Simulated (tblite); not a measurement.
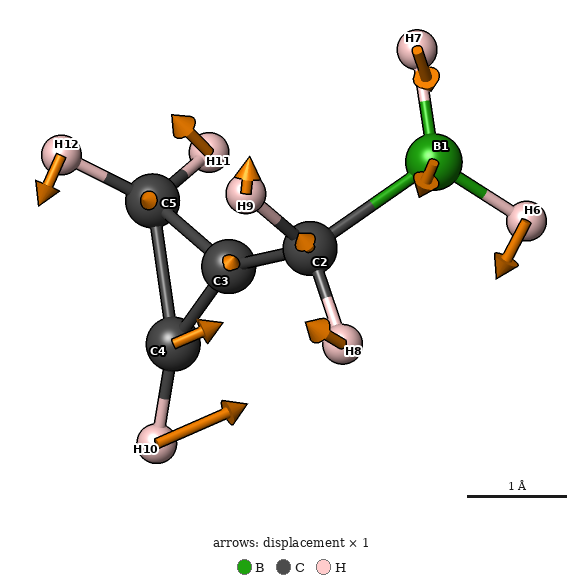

This is a relaxation of C$_{4}$H$_{7}$B. The starting structure is drawn; orange arrows show the displacements, at their true length. The two geometries are superimposed by the best rigid fit.

The picture is a ball-and-stick view, seen from a free direction.

Level of theory: tblite, GFN2-xTB geometry optimisation, gas phase. 

### Atoms of which element are displaced furthest, and by how much?

Hydrogen: up to 1.07 Å, against 0.57 Å for carbon.

### What did the optimiser do to the structure, and how much energy did it gain?

After 93 geometry steps the energy has fallen by 6.34 kcal/mol. The largest move after the best rigid fit is that of H10, 1.07 Å. Largest moves by element: H 1.07 Å, C 0.57 Å, B 0.50 Å. Some distances before and after: B1–C3 2.484 → 2.000 Å, C2–C3 1.504 → 1.466 Å, C5–H11 1.119 → 1.085 Å, C4–H10 1.093 → 1.062 Å. Among the angles between lasting bonds that change: B1–C2–C3 106.5° → 82.1°, B1–C2–H9 110.9° → 119.6°, B1–C2–H8 110.0° → 117.3°. Among other motions, torsion angles change about C2–C3 by about 45°. Cost: 0.49 s on 1 thread of Intel(R) Xeon(R) Platinum 8175M CPU @ 2.50GHz, on a shared host.
